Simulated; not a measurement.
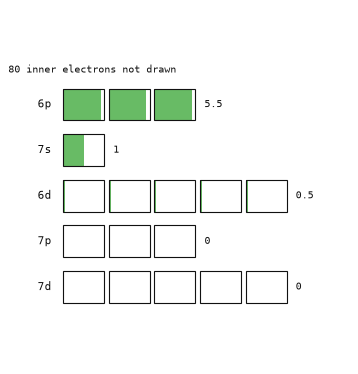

Figure 1. The outer shells as the input fills them: a box for each of the 2l + 1 orbitals, shaded by the share of the shell that is filled, with the electron count at the right.

Ra⁺: atomic calculation

System: the radium ion Ra⁺ in the configuration [Xe] 4f14 5d10 6s2 6p5.5 6d0.5 7s1 (6p: 3 up, 2.5 down, 6d: 0.5 up, 0 down, 7s: 1 up, 0 down).
Method: scalar-relativistic Kohn-Sham, r2SCAN, spin-polarised, spherical densities, finite nucleus (the in-house radial solver).

**Input**
```
Z 88
configuration [Hg] 6p5.5 7s1 6d0.5 7p0 7d0
relativity scalar-relativistic
functional r2scan,r2scan
spin polarised
nucleus finite rms 5.7211 fm
c 137.035999084
```

Energies in input and log are in hartree, lengths in bohr (the nuclear radius in fm).

Hardware: 1 CPU thread, shared host.

**The program's output**
```
1s      1   1.0000       -3831.09418170
2s      1   1.0000        -705.57888448
2p      1   3.0000        -594.71290884
3s      1   1.0000        -175.73670427
3p      1   3.0000        -144.46861566
3d      1   5.0000        -115.34487451
4s      1   1.0000         -43.62173925
4p      1   3.0000         -33.35072862
4d      1   5.0000         -22.30551195
4f      1   7.0000         -10.38870396
5s      1   1.0000          -9.32329152
5p      1   3.0000          -6.26077859
5d      1   5.0000          -2.86643820
6s      1   1.0000          -1.58038872
6p      1   3.0000          -0.88509896
7s      1   1.0000          -0.31654796
6d      1   0.5000          -0.25392746
7p      1   0.0000          -0.18099544
7d      1   0.0000          -0.05316325
1s      2   1.0000       -3831.09310824
2s      2   1.0000        -705.57832645
2p      2   3.0000        -594.71208388
3s      2   1.0000        -175.73621345
3p      2   3.0000        -144.46800373
3d      2   5.0000        -115.34412137
4s      2   1.0000         -43.62037974
4p      2   3.0000         -33.34937766
4d      2   5.0000         -22.30394663
4f      2   7.0000         -10.38700945
5s      2   1.0000          -9.31956093
5p      2   3.0000          -6.25768276
5d      2   5.0000          -2.86158986
6s      2   1.0000          -1.56080578
6p      2   2.5000          -0.85788465
7s      2   0.0000          -0.22768812
6d      2   0.0000          -0.19070795
7p      2   0.0000          -0.12859843
7d      2   0.0000          -0.06050616
Etot -24965.44783769452
Ekin 28833.374565101993
Encl -62739.88415289078
Eh 9377.56040657283
Exc -436.49865647856177
err 2.244174355309462e-06
it 11
```

**Slater integrals of the outer shells (hartree)**

```
 integral   value
F0(6d,6d)  0.2635
F2(6d,6d)  0.1379
F4(6d,6d)  0.0909
F0(6d,7s)  0.2327
G2(6d,7s)  0.0950
F0(6d,6p)  0.3151
F2(6d,6p)  0.1397
G1(6d,6p)  0.1437
G3(6d,6p)  0.0895
F0(6d,6s)  0.3271
G2(6d,6s)  0.0658
F0(6d,7p)  0.1986
F2(6d,7p)  0.0856
G1(6d,7p)  0.0604
```

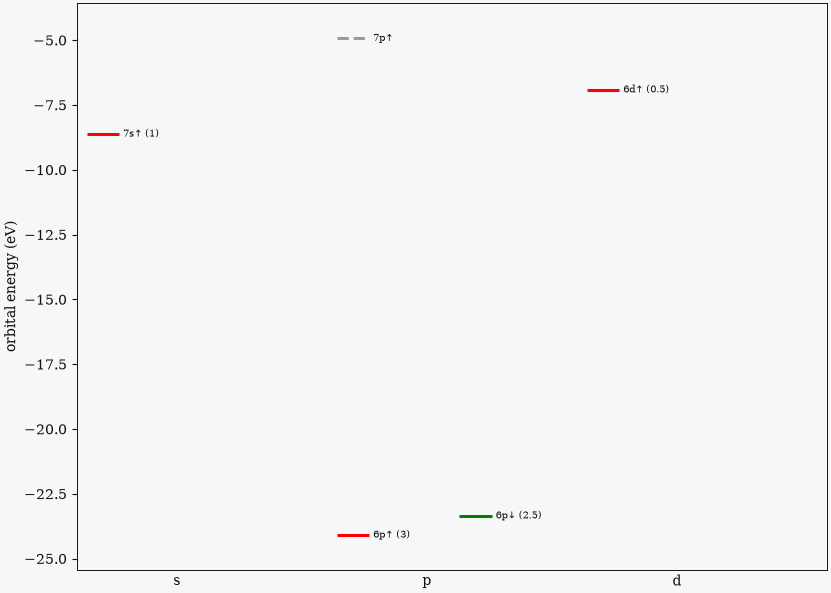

Figure 2. The outer levels are drawn (occupations in brackets, up spins at the left of each column and down spins at the right, empty levels dashed). The highest occupied level is 6d up at −6.91 eV. From the top down the occupied levels run 6d up (−6.91 eV), 7s up (−8.61 eV), 6p down (−23.3 eV), 6p up (−24.1 eV). The lowest empty level drawn is 7p up at −4.93 eV. The largest exchange splitting (down less up) among the shells drawn in both spins is that of 6p, 0.741 eV.

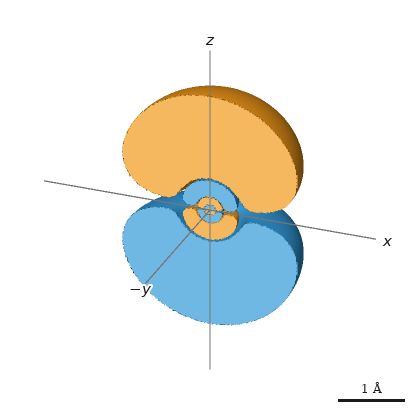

Figure 3. The 6p(z) orbital of down spin. The surface of constant |ψ| that holds about 95 % of the electron is drawn, orange where ψ is positive and blue where it is negative, with the half in front of the xz plane cut away and the cut face painted. The radial function comes from the spherical calculation and is multiplied by a real spherical harmonic; the overall sign is chosen so that the largest lobe of P(r) is positive; at the scalar-relativistic level it is the large component. It has the nodal plane xy and 4 radial nodes, at r = 0.0631, 0.180, 0.419 and 0.978 bohr; only the outer 3 can be made out at this scale. The outermost maximum of P² lies at 1.82 bohr, ⟨r⟩ = 2.05 bohr, 90 % of the charge lies within 2.96 bohr, and the eigenvalue is −23.3 eV, with 2.5 electrons in the shell for this spin.

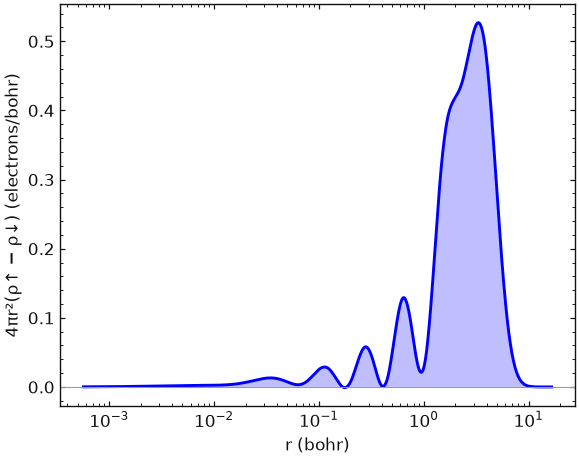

Figure 4. The radial spin density. The curve integrates to 2 unpaired electrons, held by 6p (+0.5), 6d (+0.5) and 7s (+1). Its largest value, 0.527 electrons/bohr, lies near r = 3.3 bohr. Regions of the opposite sign are negligible.

**Results in brief**

| quantity | value |
| --- | --- |
| outcome | converged |
| total energy | −24965.4478 hartree |
| kinetic energy | 28833.3746 hartree |
| electron–nucleus energy | −62739.8842 hartree |
| Hartree energy | 9377.5604 hartree |
| exchange–correlation energy | −436.498656 hartree |
| radius at density 0.001 e/bohr³ | 4.94 bohr |
| SCF iterations | 11 |

The run behind this took 0.3 s of wall time on one thread (processor not recorded).
